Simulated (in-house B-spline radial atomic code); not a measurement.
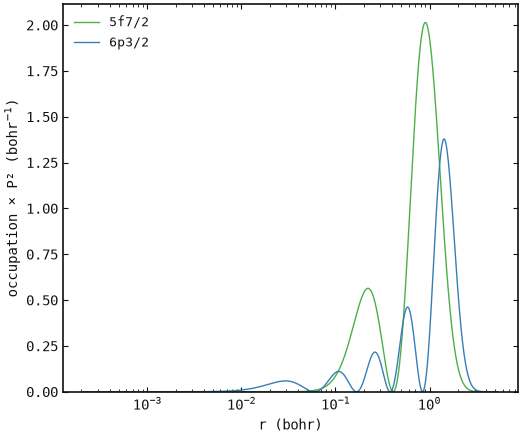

The Am¹⁰⁺ ion; electrons: [Xe] 4f14 5d10 5f3 6s2 6p2 (open shells shared over both j by 2j + 1). The calculation used an in-house B-spline radial code at this level: Dirac-Coulomb BLYP, spherical fractional occupations, Fermi nucleus, basis-set limit.

The plot shows the radial probability densities P² (large components) of 6p3/2 and 5f7/2, each times its occupation.

Read the plot.

Answer. 5f7/2: outer maximum at 0.900 bohr, ⟨r⟩ = 1.04 bohr, 1 node, eigenvalue −142.6 eV; 6p3/2: outer maximum at 1.42 bohr, ⟨r⟩ = 1.49 bohr, 4 nodes, eigenvalue −145.7 eV.

Cost: the calculation behind this needed 3.6 s of wall time on one thread (processor not recorded).
